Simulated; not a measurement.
**1T-SnS2 of n layers: modes against thickness**

Aim: how do the zone-centre modes of 1T-SnS2 of n layers change with n?

Calculated with an electronic-structure code; DFT PBE+D3(BJ), scalar-relativistic, plane waves, PAW; PAW set soft_1.

### 1. The starting structure

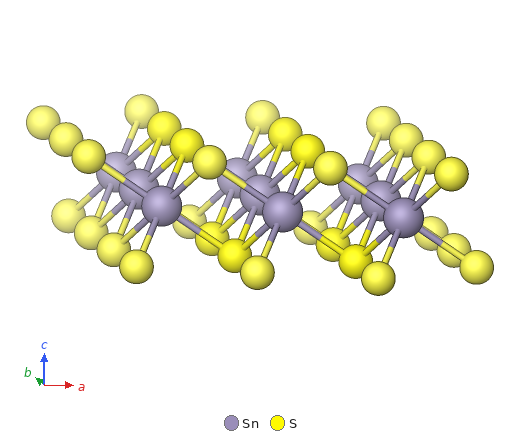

The cell as given, slightly off an axis (tin purple, sulfur yellow). 2×2×1 cells are drawn. Some periodic images of atoms are drawn too.

The cell holds 3 atoms: 1 Sn and 2 S. Its edges and angles: a = 3.650 Å, b = 3.650 Å, c = 29.680 Å, α = 90.0°, β = 90.0°, γ = 120.0°. Vacuum lies along c. The height across the vacuum is the one that the program set for its solve, not the one typed.

### 2. First relaxation: n = 1

The cell for n = 1 and its atoms are relaxed. The program lengthens the typed cell of 18.9 Å along the normal to 29.7 Å, as its cut-off of the electrostatics needs, and moves no atom.

input.yaml reads:

```yaml
crystal:
  lattice:
    - [3.65, 0.0, 0.0]
    - [-1.825, 3.16099, 0.0]
    - [0.0, 0.0, 18.94]
  atoms:
    - { symbol: Sn, position: [0.0, 0.0, 0.5] }
    - { symbol: S, position: [0.333333, 0.666667, 0.577614] }
    - { symbol: S, position: [0.666667, 0.333333, 0.422386] }
  periodic: [true, true, false]
kpoints:
  mp_grid: { grid: [9, 9, 1] }
hamiltonian:
  xc: pbe
  dispersion: d3bj
  pseudopotentials: { kind: paw, paw: { folder: soft_1 } }
scf:
  occupations: { method: gaussian, width: 0.02 }
output:
  forces: true
  stress: true
  eigenvalues: true
relax:
  adjacent_minimum: "off"
  f_tol: 0.004
  max_steps: 80
  cell: { stress_2d_tol: 0.01 }
```

Run with:

```sh
$ dft run input.yaml --threads 8 --pin off --max-ram 20480MiB --backend cpu --events-out ev --progress --plain --runs-dir out
```

Numbers of over 12 decimals in the logs are rounded to 6 here.

The program printed:

```text
[...]
F+E_penalty+E_count = -7830.24413942 eV   max|allowed force component| = 5.015e-5 eV/Å   (the final SCF, on the basis selected at the relaxed cell)
  cell:  # Å, volume = 345.1425 Å³
    - [3.664390, 0, 0.0]
    - [-1.832195, 3.173455, 0.0]
    - [0.0, 0.0, 29.68003664]
  atoms:
    - { symbol: Sn, position: [0, 0, 0.319070] }
    - { symbol: S, position: [0.333333, 0.666667, 0.369075] }
    - { symbol: S, position: [0.666667, 0.333333, 0.269065] }
[key lines of the parts left out:]
SCF converged after 8 iterations
Free energy (F): -7830.244139 eV
Fermi energy:    -5.951377 eV
P = ½ c Tr σ = 0.0015 N/m
```

Elapsed: 4.5 s, on 8 threads of Arm Neoverse V2, shared host; peak memory 0.72 GiB.

Relaxation path:

```csv
step,energy less that of the first step (eV),largest force component (eV/Å),volume (Å³)
1,0.0000,0.2119,342.44
2,0.0005,0.2302,343.12
3,-0.0050,0.0052,344.53
4,-0.0050,0.0019,345.01
5,-0.0050,0.0000,345.14
6*,-0.0051,0.0001,345.14
```

Relaxation steps marked * repeat the geometry before them on a plane-wave basis chosen anew for their cell, so energy and pressure can jump there. Relaxation step 2 was tried and not accepted.

The run keeps the 12 symmetry operations that it works with, so distortions that break them were not tested.

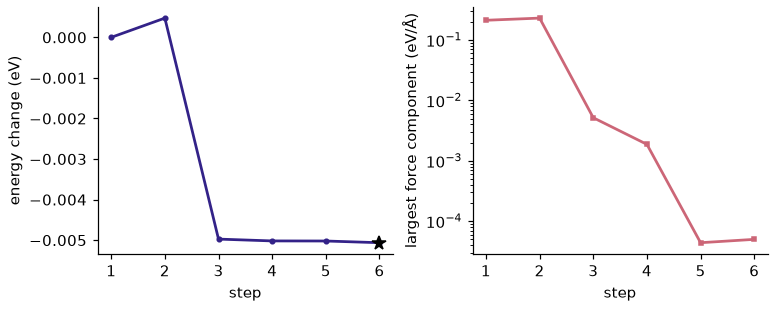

Energy and largest force along the relaxation. Stars mark steps on a basis chosen anew.

```csv
cell as run,before,after,change
a (Å),3.650,3.664,+0.4 %
b (Å),3.650,3.664,+0.4 %
```

The atoms that moved most (Å, along periodic axes as changes of fractional coordinates times the final cell, across vacuum about the mean position):

```csv
atom,dx,dy,dz,length
S2,0.000,0.000,0.014,0.014
S3,0.000,0.000,-0.014,0.014
```

Final coordinates:

```cif
data_structure
_symmetry_space_group_name_H-M 'P 1'
_symmetry_Int_Tables_number 1
_cell_length_a 3.6644
_cell_length_b 3.6644
_cell_length_c 29.6800
_cell_angle_alpha 90.000
_cell_angle_beta 90.000
_cell_angle_gamma 120.000
_cell_volume 345.14
loop_
_atom_site_label
_atom_site_type_symbol
_atom_site_fract_x
_atom_site_fract_y
_atom_site_fract_z
_atom_site_occupancy
Sn1 Sn 0.00000 0.00000 0.31907 1
S2 S 0.33333 0.66667 0.36907 1
S3 S 0.66667 0.33333 0.26906 1
```

This step gave:

```
gap on the k-mesh : 1.634 eV
```

The relaxation ends with a first cell vector of 3.664 Å.

### 3. Relaxation of a member: n = 1

The relaxation for n = 1 is finished with tight tolerances.

input.yaml, the sections that differ from step 2:

```yaml
crystal:
  lattice:
    - [3.6643901664, 0.0, 0.0]
    - [-1.8321950832, 3.1734549735, 0.0]
    - [0.0, 0.0, 29.68003664]
  atoms:
    - { symbol: Sn, position: [0.0, 0.0, 0.319069687] }
    - { symbol: S, position: [0.3333333333, 0.6666666667, 0.3690748219] }
    - { symbol: S, position: [0.6666666667, 0.3333333333, 0.2690645521] }
  periodic: [true, true, false]
scf:
  occupations: { method: fixed }
relax:
  adjacent_minimum: "off"
  f_tol: 0.001
  max_steps: 60
  cell: { stress_2d_tol: 0.002 }
# kpoints, hamiltonian, output: as in step 2
```

The program printed:

```text
[...]
Crystal: 3 atoms, lattice volume = 345.143 Å³
Basis set: ecut = 420 eV, 6675 PW (Γ), exchange–correlation on 50×50×400 points (8 copies of the dense FFT grid, shifted against one another)
Bands: 17, of which v1, the nominal top of the filled ones, is band 13 counted from 1 (12 counted from 0)
Symmetry: 12 space group operations
[...]
k-points: 12 of 81
[...]
--- Relaxed structure (1 steps of the walk, 1 accepted, 1 SCFs on fresh bases) ---
[...]
cell:  # Å, volume = 345.1425 Å³
    - [3.664390, 0.0, 0.0]
    - [-1.832195, 3.173455, 0.0]
    - [0.0, 0.0, 29.68003664]
  atoms:
    - { symbol: Sn, position: [0.0, 0.0, 0.319070] }
    - { symbol: S, position: [0.333333, 0.666667, 0.369075] }
    - { symbol: S, position: [0.666667, 0.333333, 0.269065] }
[key lines of the parts left out:]
SCF converged after 9 iterations
Free energy (F): -7830.244139 eV
Fermi energy:    -6.768624 eV
P = ½ c Tr σ = 0.0015 N/m
```

It took 1.9 s on 8 threads; peak memory 0.71 GiB; 13 s of CPU time.

Little changed from the start: no atom moved by 0.005 Å and no cell edge by 0.1 %.

The largest force component left is 0.050 meV/Å.

### 4. Zone-centre modes of the member: n = 1

The force constants come from the linear response of the density to a displacement.

The zone-centre modes follow for n = 1.

input.yaml, as its differences from that of step 3:

```diff
@@ -19,9 +19,4 @@
 output:
-  forces: true
-  stress: true
   eigenvalues: true
-relax:
-  adjacent_minimum: "off"
-  f_tol: 0.001
-  max_steps: 60
-  cell: { stress_2d_tol: 0.002 }
+phonons:
+  method: dfpt
```

The program printed:

```text
Warning: crystal.symmetry: narrowed to the stabiliser of the run's FFT grids — unitary ops 12 → 6. A phonons.method: dfpt run fills in the rows of the dynamical matrix that it does not solve by its symmetry operations, which is exact only for operations that map its FFT grids onto themselves: filled in by any other, the frequencies could depend on the order in which like atoms are typed, or, by more than the grids' own error, on where the crystal sits among the grids' points. Excluded: 6 operations. The run can therefore solve more perturbations, solve them on more k-points, or both, and cost more. [rest of the remark cut]
[...]
Crystal: 3 atoms, lattice volume = 345.143 Å³
Basis set: ecut = 420 eV, 6675 PW (Γ), exchange–correlation on 50×50×400 points (8 copies of the dense FFT grid, shifted against one another)
Bands: 17, of which v1, the nominal top of the filled ones, is band 13 counted from 1 (12 counted from 0)
[... 1 set-up line as in the run before ...]
k-points: 25 of 81 (irreducible under 2 space group operations, time reversal used)
[...]
SCF iter   1: F=—  HF=-7830.766652 eV  |F-HF|=—  |Δ(HF+E_count)|=         —  Δρ=1.80e-2  dr2=1.79e0  ethr=3.10e-3  ⟨swp⟩=8.3  Hψ=2790  notcnv=0  defer=45
[...]
SCF iter  11: F=-7830.244139 eV  HF=-7830.244139 eV  |F-HF|=1.36e-11  |Δ(HF+E_count)|=  7.19e-11  Δρ=1.81e-8  dr2=1.27e-12  ethr=1.00e-12  ⟨swp⟩=24.5  Hψ=5333  notcnv=0
SCF 1 converged in 11 iterations: F = -7830.244139 eV  dr2 = 1.27e-12
[...]
DFPT response loops at Γ: preconditioner auto → none (the input reference at scf.mixing.eps_inf says where Resta's filter doesn't serve); β = 0.50; Broyden in place of MSR1
SCF converged after 11 iterations
Free energy (F): -7830.244139 eV
[...]
Internal energy: -7830.244139 eV  (E = F + TS)
E sigma→0 (E₀):  -7830.244139 eV
Fermi energy:    -6.768621 eV
[...]
--- Band table (eV; the first three rows and the last of 25) ---
  k-point 0: bands = [... 9 lower, -7.2313, -7.2313, -6.8543, -6.8543, -4.3336, -2.9032, -1.2997, -1.2997]
  k-point 1: bands = [... 9 lower, -7.5886, -7.5643, -7.3586, -6.7686, -3.9031, -2.3061, -1.4457, -1.0094]
  k-point 2: bands = [... 9 lower, -8.2777, -8.1681, -7.4204, -6.8066, -4.0104, -1.9007, -0.6810, -0.4526]
  k-point 24: bands = [... 9 lower, -9.7694, -8.6936, -7.8021, -7.0571, -4.0138, -1.1143, -0.4396, 0.0145]
--- Phonons (Γ-DFPT): 6 representative perturbations + reference, on 25 of 81 k-points (Σ response iterations 24) ---
  ASR residual: 4.336e-5 → 0.000e0 eV/Å²; symmetrization residual: 7.895e-6 eV/Å²
  The last average, over the group as it would stand without the narrowing to the FFT grids, took up to 1.321e-6 eV/Å² of the zone centre's force constants
  pairwise dispersion correction: d3bj (s6 = 1.0, s8 = 0.7875, a1 = 0.4289, a2_bohr = 4.4407), with the weights of each atom's references fixed at the reference crystal's, and the forces and stress that the weights' published response gives there kept as a pressure on the atom's counted neighbours (hamiltonian.dispersion)
  ASR residual per site (eV/Å²): 4.07e-5 4.34e-5 4.20e-5
  Γ frequencies (cm⁻¹): 0.00 0.00 0.00 190.69 190.69 200.61 200.61 302.62 351.51
  non-analytic LO–TO correction: not included (Born effective charges unavailable; polar crystals: no LO–TO splitting at Γ)
```

Wall time 13 s (8 threads); peak memory 1.1 GiB; 92 s of CPU time.

The column dr2 measures how far the density is from self-consistency, as an energy; F and HF (Harris–Foulkes) agree once it is small.

Numbers from this step:

```
sum-rule residual before enforcement                            : 4.34e-5 eV/Å²
point group                                                     : -3m
highest mode at the zone centre of this cell (no LO-TO term)    : 351.5 cm⁻¹
lowest mode at the zone centre of this cell, translations apart : 190.7 cm⁻¹
```

Without the LO-TO term. Patterns of degenerate modes are one choice out of their space. The modes at Γ (shares of kinetic energy by element, %):

```csv
mode,frequency (cm⁻¹),symmetry,Sn %,S %
1,0.0,acoustic,65,35
2,0.0,acoustic,65,35
3,0.0,acoustic,65,35
4,190.7,Eg,0,100
5,190.7,Eg,0,100
6,200.6,Eu,35,65
7,200.6,Eu,35,65
8,302.6,A1g,0,100
9,351.5,A2u,35,65
```

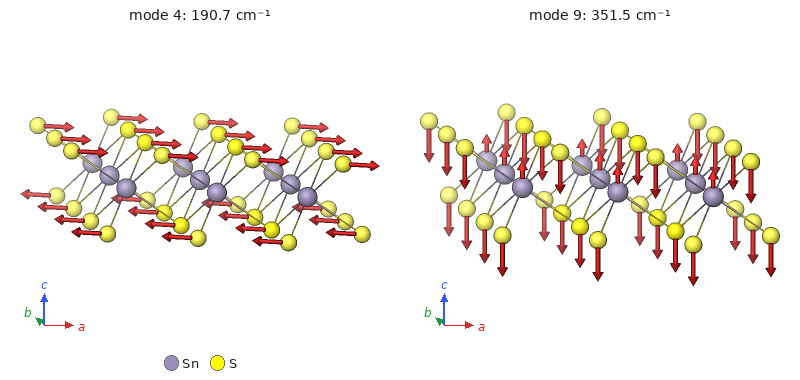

Displacement patterns of modes 4 and 9 at Γ; arrows are exaggerated. 2×2×1 cells are drawn. Some periodic images of atoms are drawn too.

With the three translations set apart, the lowest mode of the cell is real, 191 cm⁻¹, and the highest lies at 351.5 cm⁻¹.

### 5. First relaxation: n = 3

The cell for n = 3 and its atoms are relaxed. The program lengthens the typed cell of 30.7 Å along the normal to 53.3 Å, as its cut-off of the electrostatics needs, and moves no atom.

System of this step: SnS2. The cell holds 9 atoms: 3 Sn and 6 S. Cell: a = 3.650 Å, b = 3.650 Å, c = 53.280 Å, α = 90.0°, β = 90.0°, γ = 120.0°. Vacuum lies along c.

input.yaml reads:

```yaml
crystal:
  lattice:
    - [3.65, 0.0, 0.0]
    - [-1.825, 3.16099, 0.0]
    - [0.0, 0.0, 30.74]
  atoms:
    - { symbol: Sn, position: [0.0, 0.0, 0.308068] }
    - { symbol: S, position: [0.333333, 0.666667, 0.355888] }
    - { symbol: S, position: [0.666667, 0.333333, 0.260247] }
    - { symbol: Sn, position: [0.0, 0.0, 0.5] }
    - { symbol: S, position: [0.333333, 0.666667, 0.54782] }
    - { symbol: S, position: [0.666667, 0.333333, 0.45218] }
    - { symbol: Sn, position: [0.0, 0.0, 0.691932] }
    - { symbol: S, position: [0.333333, 0.666667, 0.739753] }
    - { symbol: S, position: [0.666667, 0.333333, 0.644112] }
  periodic: [true, true, false]
kpoints:
  mp_grid: { grid: [9, 9, 1] }
hamiltonian:
  xc: pbe
  dispersion: d3bj
  pseudopotentials: { kind: paw, paw: { folder: soft_1 } }
scf:
  occupations: { method: gaussian, width: 0.02 }
output:
  forces: true
  stress: true
  eigenvalues: true
relax:
  adjacent_minimum: "off"
  f_tol: 0.004
  max_steps: 80
  cell: { stress_2d_tol: 0.01 }
```

The program printed:

```text
[...]
Crystal: 9 atoms, lattice volume = 614.724 Å³
Basis set: ecut = 420 eV, 11867 PW (Γ), exchange–correlation on 50×50×720 points (8 copies of the dense FFT grid, shifted against one another)
Bands: 48, of which v1, the nominal top of the filled ones, is band 39 counted from 1 (38 counted from 0)
[... 1 set-up line as in the run before ...]
[...]
- { symbol: S, position: [0.333333, 0.666667, 0.207124] }
    - { symbol: S, position: [0.666667, 0.333333, 0.151524] }
    - { symbol: Sn, position: [0, 0, 0.288476] }
    - { symbol: S, position: [0.333333, 0.666667, 0.316236] }
    - { symbol: S, position: [0.666667, 0.333333, 0.260715] }
    - { symbol: Sn, position: [-3.006497436478022e-18, 0, 0.397605] }
    - { symbol: S, position: [0.333333, 0.666667, 0.425427] }
    - { symbol: S, position: [0.666667, 0.333333, 0.369828] }
[key lines of the parts left out:]
SCF converged after 8 iterations
Free energy (F): -23491.185859 eV
Fermi energy:    -5.935002 eV
P = ½ c Tr σ = -0.0014 N/m
```

Run time: 23 s. Hardware: 8 threads; peak memory 1.7 GiB; 2.9 min of CPU time.

Step by step:

```csv
step,energy less that of the first step (eV),largest force component (eV/Å),volume (Å³)
1,0.0000,0.2035,614.72
2,0.0002,0.2356,617.16
3,-0.0158,0.0125,619.99
4,-0.0162,0.0071,620.48
5,-0.0162,0.0001,620.75
6*,-0.0164,0.0001,620.75
```

Relaxation steps marked * repeat the geometry before them on a plane-wave basis chosen anew for their cell, so energy and pressure can jump there. Relaxation step 2 was tried and not accepted.

Forces are held to the 12 operations that the run works with; a distortion that breaks them can't arise in this run.

```csv
cell as run,before,after,change
a (Å),3.650,3.668,+0.5 %
b (Å),3.650,3.668,+0.5 %
```

The atoms that moved most (Å, along periodic axes as changes of fractional coordinates times the final cell, across vacuum about the mean position):

```csv
atom,dx,dy,dz,length
S2,0.000,0.000,0.096,0.096
S9,0.000,0.000,-0.096,0.096
Sn7,0.000,0.000,-0.086,0.086
Sn1,0.000,0.000,0.086,0.086
S8,0.000,0.000,-0.073,0.073
S3,0.000,0.000,0.073,0.073
S6,0.000,0.000,-0.009,0.009
S5,0.000,0.000,0.009,0.009
```

This step gave:

```yaml
gap_on_the_k_mesh: 1.471 eV
```

The relaxation ends with a first cell vector of 3.668 Å.

### 6. Relaxation of a member: n = 3

The relaxation for n = 3 is finished with tight tolerances.

input.yaml reads:

```yaml
crystal:
  lattice:
    - [3.667855842, 0.0, 0.0]
    - [-1.833927921, 3.1764563366, 0.0]
    - [0.0, 0.0, 53.28002888]
  atoms:
    - { symbol: Sn, position: [0.0, 0.0, 0.1793469439] }
    - { symbol: S, position: [0.3333333333, 0.6666666667, 0.2071237686] }
    - { symbol: S, position: [0.6666666667, 0.3333333333, 0.1515244452] }
    - { symbol: Sn, position: [0.0, 0.0, 0.2884758196] }
    - { symbol: S, position: [0.3333333333, 0.6666666667, 0.3162362935] }
    - { symbol: S, position: [0.6666666667, 0.3333333333, 0.2607153457] }
    - { symbol: Sn, position: [0.0, 0.0, 0.3976046953] }
    - { symbol: S, position: [0.3333333333, 0.6666666667, 0.425427194] }
    - { symbol: S, position: [0.6666666667, 0.3333333333, 0.3698278706] }
  periodic: [true, true, false]
kpoints:
  mp_grid: { grid: [9, 9, 1] }
hamiltonian:
  xc: pbe
  dispersion: d3bj
  pseudopotentials: { kind: paw, paw: { folder: soft_1 } }
scf:
  occupations: { method: fixed }
output:
  forces: true
  stress: true
  eigenvalues: true
relax:
  adjacent_minimum: "off"
  f_tol: 0.001
  max_steps: 60
  cell: { stress_2d_tol: 0.002 }
```

The program printed:

```text
[...]
Crystal: 9 atoms, lattice volume = 620.754 Å³
Basis set: ecut = 420 eV, 12095 PW (Γ), exchange–correlation on 50×50×720 points (8 copies of the dense FFT grid, shifted against one another)
Bands: 48, of which v1, the nominal top of the filled ones, is band 39 counted from 1 (38 counted from 0)
[... 1 set-up line as in the run before ...]
[...]
k-points: 12 of 81
[...]
- { symbol: S, position: [0.333333, 0.666667, 0.2071237686] }
    - { symbol: S, position: [0.666667, 0.333333, 0.1515244452] }
    - { symbol: Sn, position: [0.0, 0.0, 0.2884758196] }
    - { symbol: S, position: [0.333333, 0.666667, 0.3162362935] }
    - { symbol: S, position: [0.666667, 0.333333, 0.2607153457] }
    - { symbol: Sn, position: [0.0, 0.0, 0.3976046953] }
    - { symbol: S, position: [0.333333, 0.666667, 0.425427194] }
    - { symbol: S, position: [0.666667, 0.333333, 0.3698278706] }
[key lines of the parts left out:]
SCF converged after 12 iterations
Free energy (F): -23491.185859 eV
Fermi energy:    -6.670651 eV
P = ½ c Tr σ = -0.0014 N/m
```

Elapsed: 9 s, on 8 threads; peak memory 1.7 GiB.

Little changed from the start: no atom moved by 0.005 Å and no cell edge by 0.1 %.

The largest force component left is 0.15 meV/Å.

### 7. Modes of this member: n = 3

The zone-centre modes follow for n = 3.

input.yaml, as its differences from that of step 6:

```diff
@@ -25,9 +25,4 @@
 output:
-  forces: true
-  stress: true
   eigenvalues: true
-relax:
-  adjacent_minimum: "off"
-  f_tol: 0.001
-  max_steps: 60
-  cell: { stress_2d_tol: 0.002 }
+phonons:
+  method: dfpt
```

The program printed:

```text
[...]
Crystal: 9 atoms, lattice volume = 620.754 Å³
Basis set: ecut = 420 eV, 12095 PW (Γ), exchange–correlation on 50×50×720 points (8 copies of the dense FFT grid, shifted against one another)
Bands: 48, of which v1, the nominal top of the filled ones, is band 39 counted from 1 (38 counted from 0)
[... 1 set-up line as in the run before ...]
[...]
ASR residual: 9.472e-5 → 0.000e0 eV/Å²; symmetrization residual: 2.190e-5 eV/Å²
[...]
ASR residual per site (eV/Å²): 9.47e-5 3.11e-5 4.24e-5 3.01e-5 2.03e-5 2.44e-5 9.04e-5 3.06e-5 2.21e-5
  Γ frequencies (cm⁻¹): 0.00 0.00 0.00 14.47 14.47 23.12 25.64 25.64 39.67 191.58 191.58 193.16 193.16 197.71 197.71 201.07 201.07 209.04 209.04 211.58 211.58 301.04 302.80 305.62 348.74 350.34 351.35
[...]
[key lines of the parts left out:]
SCF converged after 14 iterations
Free energy (F): -23491.185859 eV
Fermi energy:    -6.670647 eV
```

Run time: 3.6 min. Hardware: 8 threads; peak memory 3.4 GiB.

This step gave:

| Quantity | Value |
| --- | --- |
| sum-rule residual before enforcement | 9.47e-5 eV/Å² |
| highest mode at the zone centre of this cell (no LO-TO term) | 351.4 cm⁻¹ |
| lowest mode at the zone centre of this cell, translations apart | 14.47 cm⁻¹ |

Without the LO-TO term. Patterns of degenerate modes are one choice out of their space. Modes at Γ, with each element's share of the kinetic energy:

```csv
mode,frequency (cm⁻¹),symmetry,Sn %,S %
1,0.0,acoustic,65,35
2,0.0,acoustic,65,35
3,0.0,acoustic,65,35
4,14.5,Eg,66,34
5,14.5,Eg,66,34
6,23.1,A1g,65,35
7,25.6,Eu,68,32
8,25.6,Eu,68,32
9,39.7,A2u,66,34
10,191.6,Eg,0,100
11,191.6,Eg,0,100
12,193.2,Eu,5,95
13,193.2,Eu,5,95
14,197.7,Eg,18,82
15,197.7,Eg,18,82
16,201.1,Eu,35,65
17,201.1,Eu,35,65
18,209.0,Eg,16,84
19,209.0,Eg,16,84
20,211.6,Eu,27,73
21,211.6,Eu,27,73
22,301.0,A1g,0,100
23,302.8,A2u,0,100
24,305.6,A1g,0,100
25,348.7,A2u,35,65
26,350.3,A1g,35,65
27,351.4,A2u,34,66
```

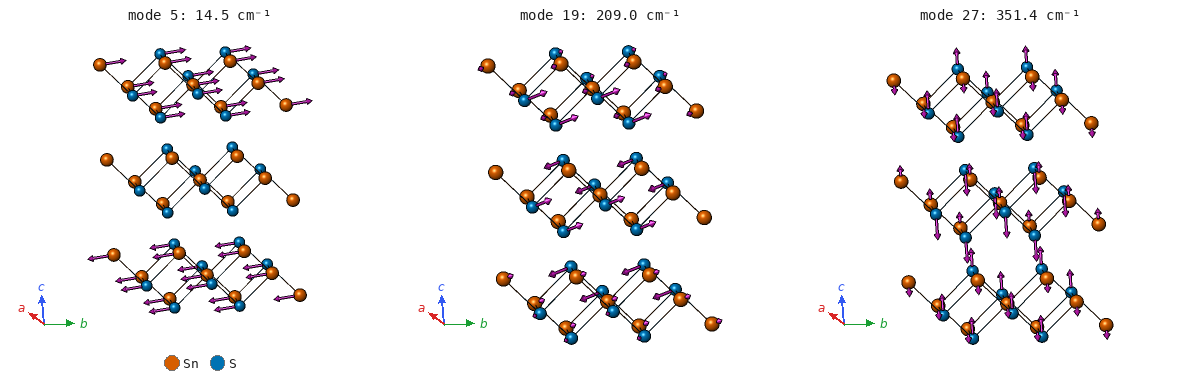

Displacement patterns of modes 5, 19 and 27 at Γ; arrows are exaggerated. 2×2×1 cells are drawn. Some periodic images of atoms are drawn too.

With the three translations set apart, the lowest mode of the cell is real, 14.5 cm⁻¹, and the highest lies at 351.4 cm⁻¹.

### 8. The series together

The members are set side by side, also those not shown above.

Levels are modes at the zone centre of the cell, translations apart; they are counted by rank, so a column need not follow one mode. Cells along the series:

```csv
n,atoms in the cell,space group,first cell vector (Å),lowest level (cm⁻¹),second level from below (cm⁻¹),third level from below (cm⁻¹),highest level (cm⁻¹),gap on mesh (eV)
1,3,P-3m1,3.664,190.7,200.6,302.6,351.5,1.634
2,6,P-3m1,3.667,20.79,32.38,191.4,351.4,1.576
3,9,P-3m1,3.668,14.47,23.12,25.64,351.4,1.471
```

### 9. Results

```yaml
members: 3
highest_level_n_1: 351.5 cm⁻¹
highest_level_n_3: 351.4 cm⁻¹
```

What this shows: From n = 1 to 3 the lowest level goes from 190.7 to 14.5 cm⁻¹ and the highest from 351.5 to 351.4 cm⁻¹. These are levels by rank and need not be the same mode: a single layer has no interlayer modes, which come lowest from two layers on. These are harmonic frequencies at zero temperature: anharmonic shifts, linewidths and thermal expansion are left out. Spin-orbit coupling is left out, which can matter for the heavy elements here. In the phonons the program holds the C6 weights of the dispersion term fixed, leaving out their change with coordination. In a sheet the LO-TO splitting vanishes at the zone centre, so no such term is missing here.

[Logs are printed without paths, hosts, clocks, repeated set-up lines and the standing remarks that a program may print on its own settings, such as how far it seeks lower states.]

[Hosts, paths, dates, database ids (printed as entryN), source tags and the programs' standing remarks are cut or masked in the printed files.]
